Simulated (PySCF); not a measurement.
## Electronic structure of C$_{3}$H$_{7}$BO$_{3}$Si (SMILES OB(O)C1=CO[SiH2]C1) in real space

```yaml
atoms:
  - { symbol: O, position_ang: [2.7271, 0.8376, 0.2703] }
  - { symbol: B, position_ang: [1.7920, -0.1316, 0.0371] }
  - { symbol: O, position_ang: [2.2401, -1.3844, -0.2023] }
  - { symbol: C, position_ang: [0.2499, 0.1264, 0.0332] }
  - { symbol: C, position_ang: [-0.3430, 1.3014, 0.2471] }
  - { symbol: O, position_ang: [-1.6996, 1.3888, 0.2139] }
  - { symbol: Si, position_ang: [-2.4116, -0.0732, -0.1036] }
  - { symbol: C, position_ang: [-0.7439, -0.9863, -0.2295] }
  - { symbol: H, position_ang: [2.3938, 1.7155, 0.4384] }
  - { symbol: H, position_ang: [3.1950, -1.4570, -0.1796] }
  - { symbol: H, position_ang: [0.1396, 2.2456, 0.4559] }
  - { symbol: H, position_ang: [-3.1591, 0.0638, -1.3495] }
  - { symbol: H, position_ang: [-3.2376, -0.4241, 1.0475] }
  - { symbol: H, position_ang: [-0.6045, -1.7816, 0.5017] }
  - { symbol: H, position_ang: [-0.5428, -1.4330, -1.2025] }
```

Geometry: GFN2-xTB.

These are results of PBE0/pcSseg-1, SCF density, gas phase, non-relativistic (PySCF), not measurements.

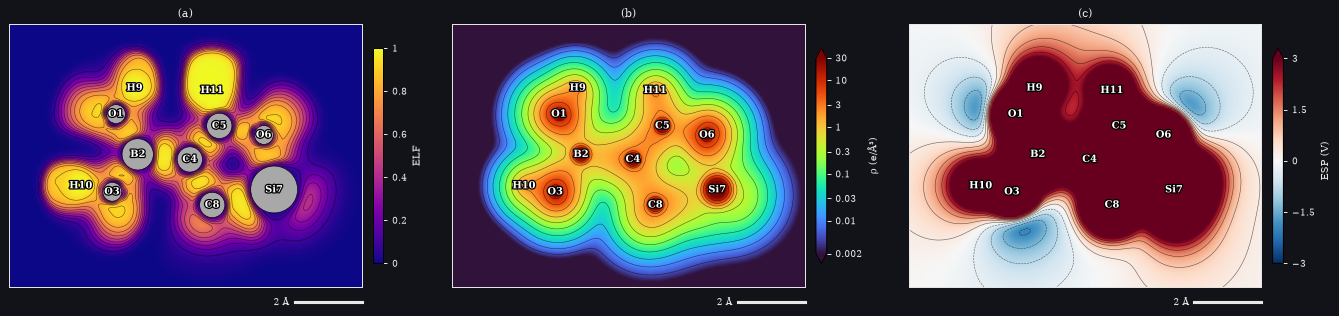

Figure 1. (a) ELF; (b) total electron density; (c) molecular electrostatic potential on the plane of atoms O6, Si7 and C8. Grey discs cover the atomic cores in the ELF map.

Describe what can be read from this map.

The plane passes through O, B, C, Si and H nuclei.
C–C (1.33 Å): the density is about 2.3 e/Å³ at the midpoint; the ELF peaks at about 0.95 between the atoms; a short, multiple covalent bond.
B–O (1.35 Å): ρ is about 2.2 e/Å³ halfway; the ELF peaks at about 0.90 between the atoms; a short, strongly polar bond.
C–O (1.36 Å): ρ at the midpoint is about 2.3 e/Å³, with its minimum of 2 e/Å³ about 0.5 Å from C; the ELF peaks at about 0.90 between the atoms, as expected for a shared but strongly polarised pair.
C–B (1.56 Å): ρ at the midpoint is about 1.4 e/Å³; the ELF peaks at about 1 between the atoms, as expected for a covalent bond.
Si–O (1.66 Å): ρ is about 1.1 e/Å³ halfway; the ELF peaks at about 0.90 between the atoms: a shared but strongly polarised pair.
The ELF also peaks beside O3, O6 and O1, away from the bonds: lone-pair regions.
In this plane, outside the dense part of the molecule, the potential is most negative (−2.0 V) near O3.

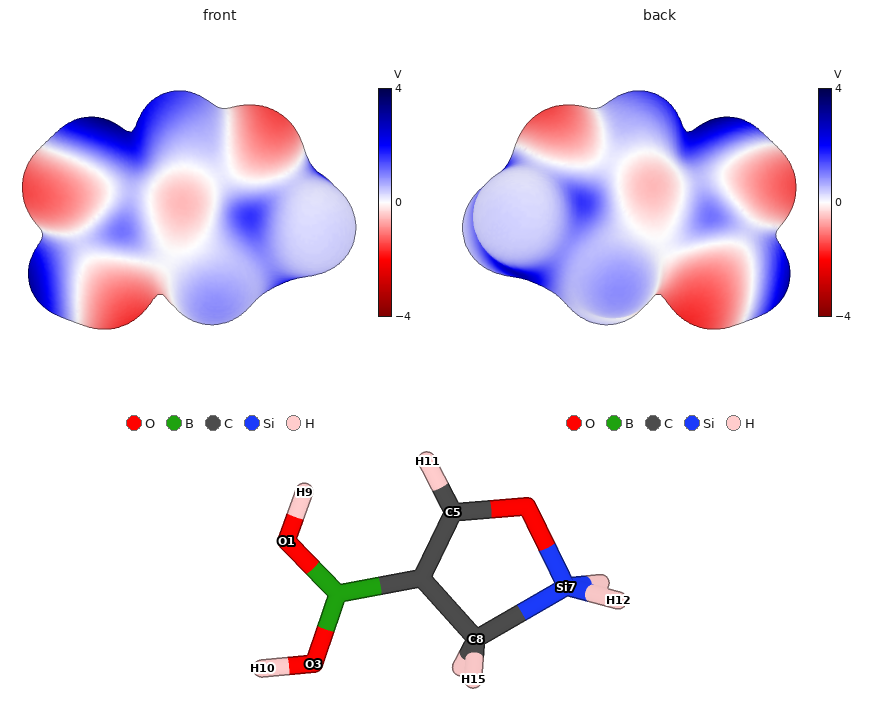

Figure 2. The electrostatic potential painted on the density surface at 0.004 e/bohr³, seen from the front and from behind; the colour scale runs from red (negative) to blue (positive). The bare structure is drawn below in the same view.

Describe the electrostatic potential map.

The most negative region (about −1.6 V) lies over O3, the most positive (about +3.3 V) over H9. O3 is a likely acceptor of a hydrogen bond.

What dipole moment does the calculation give?

Its dipole moment is 0.25 D.

Cost: the PBE0/pcSseg-1 NMR shielding run behind this (15 atoms in its input) took 34 s on one thread of Arm Neoverse V1, with a peak memory of 0.81 GiB. The host was shared with other jobs, which can slow a run.
